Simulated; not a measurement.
# Al(111) / 6.0 Å vacuum / Au(111) under bias

Aim: the current through Al(111) / 6.0 Å vacuum / Au(111) against voltage, with the density solved under bias.

Method: plane-wave DFT, PBEsol, PAW files; density and current solved under bias between two reservoirs (Landauer), atoms on ideal sites; PAW set soft_1.

**1. Starting point**

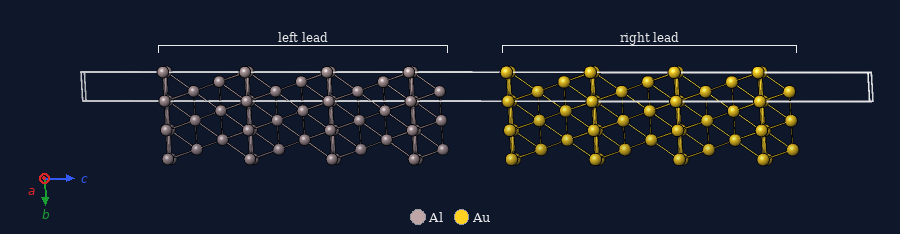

The starting structure, seen from the side, with the c axis across the page (aluminium light grey, gold yellow). 1×3×1 cells are drawn. Some periodic images of atoms are drawn too.

The cell holds 22 atoms: 11 Al and 11 Au. Its edges and angles: a = 2.862 Å, b = 2.862 Å, c = 67.270 Å, α = 90.0°, β = 90.0°, γ = 120.0°. It derives from Al and Au. Regions: left lead, 11 atoms (11 Al); right lead, 11 atoms (11 Au). Vacuum lies along c.

**2. The bias sweep**

The density is solved on a 8×8 mesh with one point along the slab's normal, since vacuum closes the cell; the transmission takes a finer 22×22 mesh, because tunnelling weighs small parts of the zone. The current is taken at 300 K, and the energy step of 0.036 eV resolves that Fermi function; the density is filled with the wider smearing of 0.1 eV, which the coarser mesh needs. The outer part of each lead acts as a reservoir. Both signs of the bias are run because the two electrodes differ.

File input.yaml:

```yaml
crystal:
  lattice:
    - [2.862347037, 0.0, 0.0]
    - [-1.4311735185, 2.4788652485, 0.0]
    - [0.0, 0.0, 67.2703293016]
  atoms:
    - { symbol: Al, position: [0.0, 0.0, 0.1040577632] }
    - { symbol: Al, position: [0.3333333333, 0.6666666667, 0.1387996263] }
    - { symbol: Al, position: [0.6666666667, 0.3333333333, 0.1735414894] }
    - { symbol: Al, position: [0.0, 0.0, 0.2082833525] }
    - { symbol: Al, position: [0.3333333333, 0.6666666667, 0.2430252155] }
    - { symbol: Al, position: [0.6666666667, 0.3333333333, 0.2777670786] }
    - { symbol: Al, position: [0.0, 0.0, 0.3125089417] }
    - { symbol: Al, position: [0.3333333333, 0.6666666667, 0.3472508047] }
    - { symbol: Al, position: [0.6666666667, 0.3333333333, 0.3819926678] }
    - { symbol: Al, position: [0.0, 0.0, 0.4167345309] }
    - { symbol: Al, position: [0.3333333333, 0.6666666667, 0.4514763939] }
    - { symbol: Au, position: [0.0, 0.0, 0.5406687624] }
    - { symbol: Au, position: [0.3333333333, 0.6666666667, 0.5761961099] }
    - { symbol: Au, position: [0.6666666667, 0.3333333333, 0.6117234573] }
    - { symbol: Au, position: [0.0, 0.0, 0.6472508047] }
    - { symbol: Au, position: [0.3333333333, 0.6666666667, 0.6827781522] }
    - { symbol: Au, position: [0.6666666667, 0.3333333333, 0.7183054996] }
    - { symbol: Au, position: [0.0, 0.0, 0.753832847] }
    - { symbol: Au, position: [0.3333333333, 0.6666666667, 0.7893601945] }
    - { symbol: Au, position: [0.6666666667, 0.3333333333, 0.8248875419] }
    - { symbol: Au, position: [0.0, 0.0, 0.8604148893] }
    - { symbol: Au, position: [0.3333333333, 0.6666666667, 0.8959422368] }
kpoints:
  mp_grid: { grid: [8, 8, 1] }
hamiltonian:
  xc: pbesol
  pseudopotentials: { kind: paw, paw: { folder: soft_1 }, xc_functional: pbe }
scf:
  occupations: { method: fermi_dirac, width: 0.1 }
  max_iter: 80
output:
  current_voltage:
    leads: [[4, 5], [15, 16]]
    bias: [0.5, -0.5, 1.0, -1.0]
    kmesh: [22, 22]
    de: 0.036
    electrode_ends: [10, 11]
  write_potential: true
  write_density: true
  volumetric_format: npy
  elf: true
```

On the command line:

```sh
dft run input.yaml --threads 4 --pin off --max-ram 15360MiB --backend cpu --events-out ev --progress --plain --runs-dir out
```

Numbers of over 12 decimals in the logs are rounded to 6 here.

Output:

```text
Engine: dft, aarch64-unknown-linux-gnu
Pseudopotentials: kind: paw
Pseudopotential: Al, paw, valence charge 3, recommended cutoff 420 eV (normal), soft_1/Al.paw
Pseudopotential: Au, paw, valence charge 19, recommended cutoff 420 eV (normal), soft_1/Au.paw
Functional definition: PBEsol
  exchange = pbesol_x
  correlation = pbesol_c
Crystal: 22 atoms, lattice volume = 477.308 Å³
Basis set: ecut = 420 eV, 9381 PW (Γ)
Bands: 146, of which v1, the nominal top of the filled ones, is band 121 counted from 1 (120 counted from 0)
Symmetry: 6 space group operations
Space group: P3m1 (ITA 156), of the structure as read, at distance tolerance 7.8e-5 Å
k-points: 10 of 64 (time reversal used)
Non-local potential: Al, projectors of the file, l = 0: 2, l = 1: 2, l = 2: 1
Non-local potential: Au, projectors of the file, l = 0: 3, l = 1: 2, l = 2: 2, l = 3: 1
PAW form: soft (Blöchl's): semilocal exchange-correlation on the pseudo side does not see the compensation charge
PAW frozen core: Al, regenerated for the run's functional, and the local potential with it (the file was generated under x = pbe(κ = 0.804, μ = 0.219515), c = pbe(β = 0.066725))
PAW frozen core: Au, regenerated for the run's functional, and the local potential with it (the file was generated under x = pbe(κ = 0.804, μ = 0.219515), c = pbe(β = 0.066725))
PAW one-centre angular grid: Al, 110 points (default); XC on 64 Gauss nodes
PAW one-centre angular grid: Au, 590 points (default); XC on 64 Gauss nodes
Initial wavefunctions: pseudopotential atomic-orbital guess
Functional: x = pbesol(κ = 0.804, μ = 0.123457), c = pbesol(β = 0.046)
SCF iter   1: F=—  HF=-148878.480899 eV  |F-HF|=—  |Δ(HF+E_count)|=         —  Δρ=8.39e-2  dr2=4.72e3  ethr=3.10e-3  ⟨swp⟩=8.2  Hψ=6413  notcnv=0  defer=27
preconditioner: auto → LDOS  [metal: Δε(μ)=0.017 eV  Ē_g=6.160 eV  σ=0.100 eV  W_gap=0.04  n_scr=52 (ndim 8)  ℏωp=21.1 eV  f_vac=0.196  D(μ)=20.20/eV (n_scr^D=196)  β→1.0]
SCF iter   2: F=—  HF=-148870.378537 eV  |F-HF|=—  |Δ(HF+E_count)|=    8.10e0  Δρ=3.15e-2  dr2=8.89e2  ethr=3.10e-3  ⟨swp⟩=3.0  Hψ=3067  notcnv=0  defer=63
SCF iter   3: F=—  HF=-148868.286447 eV  |F-HF|=—  |Δ(HF+E_count)|=    2.09e0  Δρ=4.01e-2  dr2=1.36e1  ethr=3.10e-3  ⟨swp⟩=2.9  Hψ=3257  notcnv=0  defer=61
SCF iter   4: F=—  HF=-148865.594472 eV  |F-HF|=—  |Δ(HF+E_count)|=    2.69e0  Δρ=5.41e-3  dr2=2.80e1  ethr=3.10e-3  ⟨swp⟩=2.3  Hψ=2577  notcnv=0  defer=68
SCF iter   5: F=—  HF=-148865.500727 eV  |F-HF|=—  |Δ(HF+E_count)|=   9.37e-2  Δρ=2.67e-3  dr2=8.43e-1  ethr=3.10e-3  ⟨swp⟩=2.0  Hψ=1463  notcnv=0  defer=68
SCF iter   6: F=—  HF=-148865.478448 eV  |F-HF|=—  |Δ(HF+E_count)|=   2.23e-2  Δρ=1.04e-3  dr2=8.15e-1  ethr=3.48e-4  ⟨swp⟩=2.4  Hψ=2307  notcnv=0  defer=67
SCF iter   7: F=—  HF=-148865.476227 eV  |F-HF|=—  |Δ(HF+E_count)|=   2.22e-3  Δρ=3.39e-4  dr2=3.57e-2  ethr=3.37e-4  ⟨swp⟩=1.4  Hψ=1395  notcnv=0  defer=67
SCF iter   8: F=—  HF=-148865.474138 eV  |F-HF|=—  |Δ(HF+E_count)|=   2.09e-3  Δρ=1.08e-4  dr2=4.01e-3  ethr=1.48e-5  ⟨swp⟩=1.8  Hψ=1865  notcnv=0  defer=67
SCF iter   9: F=—  HF=-148865.474076 eV  |F-HF|=—  |Δ(HF+E_count)|=   6.20e-5  Δρ=3.06e-5  dr2=1.11e-4  ethr=1.66e-6  ⟨swp⟩=1.6  Hψ=1644  notcnv=0  defer=67
SCF iter  10: F=—  HF=-148865.474044 eV  |F-HF|=—  |Δ(HF+E_count)|=   3.25e-5  Δρ=1.45e-5  dr2=1.69e-6  ethr=4.58e-8  ⟨swp⟩=1.9  Hψ=2012  notcnv=0  defer=67
SCF iter  11: F=—  HF=-148865.474240 eV  |F-HF|=—  |Δ(HF+E_count)|=   1.96e-4  Δρ=4.14e-6  dr2=1.47e-7  ethr=7.00e-10  ⟨swp⟩=2.4  Hψ=2470  notcnv=0  defer=67
SCF iter  12: F=-148865.474240 eV  HF=-148865.474240 eV  |F-HF|=1.01e-8  |Δ(HF+E_count)|=   1.93e-8  Δρ=1.13e-6  dr2=1.58e-8  ethr=4.13e-11  ⟨swp⟩=15.4  Hψ=5641  notcnv=0
SCF 1 converged in 12 iterations: F = -148865.474240 eV  dr2 = 1.58e-8
  greatest PAW one-centre occupation: 1.000 electrons in one spin orbital (limit 2), on the Au atom at site 18 (counted from 0), in its partial waves of l = 0
bias +0 V, iteration  1: dr2 1.82e-1 eV, mean Fermi level 9.9514 eV
bias +0 V, iteration  2: dr2 1.00e-2 eV, mean Fermi level 9.9469 eV
bias +0 V, iteration  3: dr2 3.71e-4 eV, mean Fermi level 9.9489 eV
bias +0 V, iteration  4: dr2 3.25e-5 eV, mean Fermi level 9.9478 eV
bias +0 V, iteration  5: dr2 4.04e-6 eV, mean Fermi level 9.9481 eV
bias +0 V, iteration  6: dr2 6.90e-7 eV, mean Fermi level 9.9481 eV
bias +0 V, iteration  7: dr2 2.85e-8 eV, mean Fermi level 9.9481 eV
bias +0.5 V, iteration  1: dr2 1.27e2 eV, mean Fermi level 9.9632 eV
bias +0.5 V, iteration  2: dr2 1.67e1 eV, mean Fermi level 9.9534 eV
bias +0.5 V, iteration  3: dr2 7.66e-3 eV, mean Fermi level 9.9451 eV
bias +0.5 V, iteration  4: dr2 1.84e-4 eV, mean Fermi level 9.9474 eV
bias +0.5 V, iteration  5: dr2 3.36e-5 eV, mean Fermi level 9.9474 eV
bias +0.5 V, iteration  6: dr2 3.83e-6 eV, mean Fermi level 9.9479 eV
bias +0.5 V, iteration  7: dr2 2.40e-7 eV, mean Fermi level 9.9479 eV
bias +0.5 V, iteration  8: dr2 3.22e-8 eV, mean Fermi level 9.9479 eV
bias -0.5 V, iteration  1: dr2 8.28e-4 eV, mean Fermi level 9.9478 eV
bias -0.5 V, iteration  2: dr2 1.14e-5 eV, mean Fermi level 9.9488 eV
bias -0.5 V, iteration  3: dr2 7.77e-7 eV, mean Fermi level 9.9489 eV
bias -0.5 V, iteration  4: dr2 1.31e-7 eV, mean Fermi level 9.9490 eV
bias -0.5 V, iteration  5: dr2 8.85e-9 eV, mean Fermi level 9.9490 eV
bias +1 V, iteration  1: dr2 5.68e-3 eV, mean Fermi level 9.9449 eV
bias +1 V, iteration  2: dr2 4.19e-4 eV, mean Fermi level 9.9462 eV
bias +1 V, iteration  3: dr2 2.81e-4 eV, mean Fermi level 9.9467 eV
bias +1 V, iteration  4: dr2 5.29e-6 eV, mean Fermi level 9.9470 eV
bias +1 V, iteration  5: dr2 2.42e-6 eV, mean Fermi level 9.9471 eV
bias +1 V, iteration  6: dr2 3.67e-7 eV, mean Fermi level 9.9471 eV
bias +1 V, iteration  7: dr2 2.81e-8 eV, mean Fermi level 9.9471 eV
bias -1 V, iteration  1: dr2 2.22e-3 eV, mean Fermi level 9.9486 eV
bias -1 V, iteration  2: dr2 4.06e-4 eV, mean Fermi level 9.9507 eV
bias -1 V, iteration  3: dr2 1.79e-4 eV, mean Fermi level 9.9517 eV
bias -1 V, iteration  4: dr2 7.94e-6 eV, mean Fermi level 9.9519 eV
bias -1 V, iteration  5: dr2 3.62e-6 eV, mean Fermi level 9.9520 eV
bias -1 V, iteration  6: dr2 4.31e-7 eV, mean Fermi level 9.9521 eV
bias -1 V, iteration  7: dr2 1.44e-7 eV, mean Fermi level 9.9521 eV
bias -1 V, iteration  8: dr2 1.36e-8 eV, mean Fermi level 9.9521 eV
transmission: 156 of 1560 steps passed
transmission: 312 of 1560 steps passed
[...]
transmission: 1768 of 1768 steps passed
WARN: The output density's exchange-correlation potential varies sharply where the density is thin. Do not read a vacuum level from v_tot or v_xc, or from such a field of the output density. On a cell that repeats whose density bears no net charge and no dipole along the vacuum's axis use v_es (v_loc + v_h of the components); under efield.dipole_correction with no amplitude use v_es + v_field, which holds any externa [...]
SCF converged after 12 iterations
Free energy (F): -148865.474240 eV
Harris-Foulkes:  -148865.474240 eV  (|F-HF|=1.01e-8)
Internal energy: -148865.164104 eV  (E = F + TS)
E sigma→0 (E₀):  -148865.319172 eV
Entropy (-TS):   -0.310136 eV (-14.097 meV/atom)
Fermi energy:    9.938315 eV
--- Per-component energies (eV) ---
  E_band       = -4321.376650
  E_kinetic    = 6598.385544
  E_local      = -1754020.836103  (includes V_loc(G=0)·N_el)
  E_nonlocal   = 1227.659758
  E_hartree    = 874739.837132
  E_xc         = -2761.399670
  E_vxc        = -3187.438750  (∫ρ·V_xc dr)
  E_paw        = -110518.136191  (= ΣΔE_a)
  E_vpaw       = -4418.780218  (= ΣTr[D̂ρ^β])
  E_aug_tail   = 0.018189  (compensation charges beyond the density's cutoff)
  E_ewald      = 835865.691911
  E_core_change = 3.615327  (= ΣΔE_core)
  E_smearing   = -0.310136  (= −TS)
  E_closure    = 0.000000  (closes the sum)
  Σ components = -148865.474240   (vs F -148865.474240, Δ=0.00e0)
--- Band table (eV; the first three rows and the last of 10) ---
  k-point 0: bands = [... 117 lower, 7.8482, 7.8482, 7.9151, 7.9151, 7.9457, 8.3760, 9.2362, 9.3904, ... 21 higher]
  k-point 1: bands = [... 117 lower, 7.8682, 7.9412, 8.1578, 8.7149, 8.7457, 9.4740, 9.9782, 10.3852, ... 21 higher]
  k-point 2: bands = [... 117 lower, 8.4694, 8.5472, 9.1667, 9.7234, 9.9414, 10.8088, 10.8859, 11.7286, ... 21 higher]
  k-point 9: bands = [... 117 lower, 9.3223, 9.4121, 9.6527, 9.7234, 10.0806, 10.6531, 11.1147, 11.2459, ... 21 higher]
--- Current–voltage curve ---
  leads      : [4, 5] from 7.00 to 30.37 and [15, 16] from 36.37 to 60.27 Å, reservoirs outside 21.87 and 45.06
  electrodes : end at 30.37 and 36.37 Å
  density    : 183 bands, filled at a thermal energy of 1.000e-1 eV; current at 300 K
  bias (V)   current (A)   every other point   every other energy   edges, levels   drop (V)   electrons moved   misfit (meV)   iterations
        +0      0.0000e0            0.0000e0             0.0000e0        0.0000e0     +0.000            0.00e0           50.1   7
      +0.5     2.1027e-7           1.8242e-7            2.1022e-7      1.3939e-13     +0.496           6.28e-3           49.8   8
      -0.5    -2.2789e-7          -2.5025e-7           -2.2790e-7      2.0617e-10     -0.495          -6.28e-3           50.5   5
        +1     3.7982e-7           3.6840e-7            3.7967e-7      3.5073e-13     +0.990           1.23e-2           49.9   7
        -1    -4.8643e-7          -5.1830e-7           -4.8642e-7       2.1616e-9     -0.989          -1.22e-2           50.4   8
  At 0 V the conductance is 4.1418e-7 S, 5.8374e12 S/m².
```

Run time: 8.8 min. Hardware: 4 threads of Arm Neoverse V1, shared host; peak memory 2.4 GiB.

In the SCF lines HF is the Harris–Foulkes energy and dr2 the Hartree energy of the density residual, in eV; the loop may stop once dr2 is under the threshold and the program's other checks hold. Hψ counts applications of the Hamiltonian.

This step gave:

```yaml
free_energy: -148865.4742 eV
energy_at_zero_smearing: -148865.3192 eV
fermi_energy: 9.938 eV
conductance_at_0_v: 5.84e12 S/m²
conductance_at_0_v_per_cell: 0.005346 G₀
current_at_0p5_v: 2.10e-7 A
voltage_drop_at_0p5_v: 0.4960 V
current_at_minus_0p5_v: -2.28e-7 A
voltage_drop_at_minus_0p5_v: -0.4951 V
current_at_1_v: 3.80e-7 A
voltage_drop_at_1_v: 0.9905 V
current_at_minus_1_v: -4.86e-7 A
voltage_drop_at_minus_1_v: -0.9891 V
cell_area: 7.095 Å²
i_v_at_the_lowest_positive_bias_per_cell: 0.005428 G₀
```

Cell area 7.095 Å². Current through one cell, I against bias:

| bias (V) | current through one cell, I (nA) |
| --- | --- |
| -1.000 | -486 |
| -0.500 | -228 |
| 0.000 | 0 |
| 0.500 | 210 |
| 1.000 | 380 |

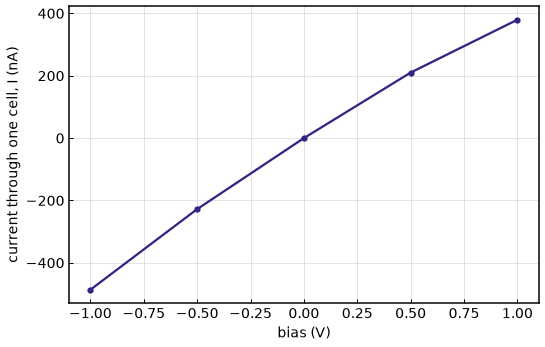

Current through one cell, I, plotted against bias.

Curves for up to five of the biases; the window between the two Fermi levels is ±V/2. Transmission per spin, zone mean against energy, zero at the mean Fermi level; read off at these points:

| energy (eV) | 0 V | 0.5 V | -0.5 V | 1 V | -1 V |
| --- | --- | --- | --- | --- | --- |
| -0.60 | - | - | - | 0.00328 | 0.00408 |
| -0.40 | - | 0.00422 | 0.00432 | 0.00365 | 0.00471 |
| -0.20 | 0.00474 | 0.00450 | 0.00517 | 0.00463 | 0.00521 |
| -0.11 | 0.00507 | 0.00672 | 0.00556 | 0.00486 | 0.00562 |
| -0.07 | 0.00566 | 0.00494 | 0.00573 | 0.00497 | 0.00583 |
| 0.00 | 0.00525 | 0.00515 | 0.00597 | 0.00564 | 0.00621 |
| 0.07 | 0.00542 | 0.00548 | 0.00699 | 0.00481 | 0.00662 |
| 0.14 | 0.00579 | 0.00588 | 0.00633 | 0.00616 | 0.00704 |
| 0.20 | 0.00612 | 0.00636 | 0.00659 | 0.00512 | 0.00734 |
| 0.40 | - | 0.00609 | 0.00733 | 0.00544 | 0.00803 |
| 0.60 | - | - | - | 0.00663 | 0.00870 |
| 0.76 | - | - | - | 0.00779 | 0.0102 |

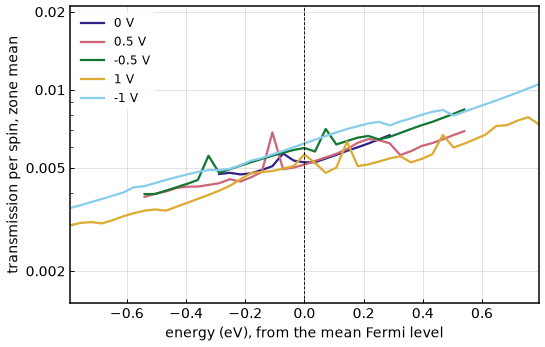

Transmission per spin, zone mean against energy.

The open channels of the leads at 0 V, zone mean by energy, zero at the Fermi level:

| energy (eV) | channels left | channels right |
| --- | --- | --- |
| -0.288 | 1.29 | 0.75 |
| -0.252 | 1.28 | 0.75 |
| -0.216 | 1.25 | 0.775 |
| -0.180 | 1.28 | 0.787 |
| -0.144 | 1.30 | 0.787 |
| -0.108 | 1.33 | 0.800 |
| -0.072 | 1.33 | 0.787 |
| -0.036 | 1.33 | 0.787 |
| 0.000 | 1.33 | 0.800 |
| 0.036 | 1.30 | 0.787 |
| 0.072 | 1.33 | 0.787 |
| 0.108 | 1.33 | 0.787 |
| 0.144 | 1.35 | 0.787 |
| 0.180 | 1.37 | 0.787 |
| 0.216 | 1.39 | 0.787 |
| 0.252 | 1.42 | 0.787 |
| 0.288 | 1.39 | 0.787 |

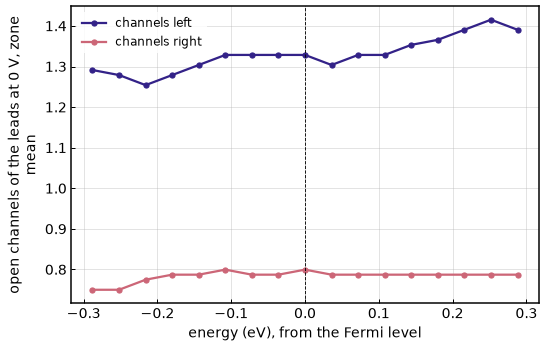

Open channels of the leads at 0 V, zone mean, plotted against energy.

Hartree potential energy less that at 0 V, planar mean against z:

| z (Å) | 0.5 V (eV) | -0.5 V (eV) | 1 V (eV) | -1 V (eV) |
| --- | --- | --- | --- | --- |
| 0 | 0.0042 | -0.0127 | 0.00796 | -0.0302 |
| 10 | 0.249 | -0.248 | 0.498 | -0.494 |
| 20 | 0.249 | -0.243 | 0.496 | -0.483 |
| 30 | 0.248 | -0.247 | 0.495 | -0.492 |
| 40 | -0.247 | 0.249 | -0.492 | 0.496 |
| 50 | -0.248 | 0.250 | -0.495 | 0.501 |
| 60 | -0.248 | 0.249 | -0.496 | 0.500 |

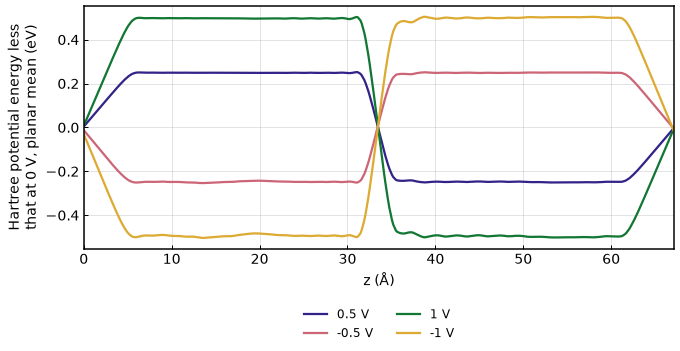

Hartree potential energy less that at 0 V, planar mean against z.

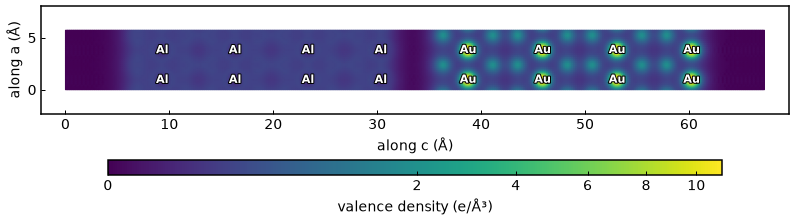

Valence density in the ca plane at fractional y = 0.667, with atoms of Al and Au within 0.2 Å of it. It is the smooth field of the valence electrons, not physical close to the nuclei. The colour scale is stretched toward low values.

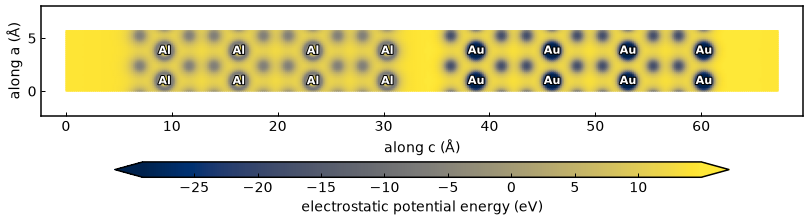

Electrostatic potential energy in the ca plane at fractional y = 0.667, with atoms of Al and Au within 0.2 Å of it. With pseudopotentials it is smooth inside the atoms' cores, unlike the true potential.

(Continued in part 2 of 2.)

[Logs are printed without paths, hosts, clocks, repeated set-up lines and the standing remarks that a program may print on its own settings, such as how far it seeks lower states.]

[Hosts, paths, dates, database ids (printed as entryN), source tags and the programs' standing remarks are cut or masked in the printed files.]
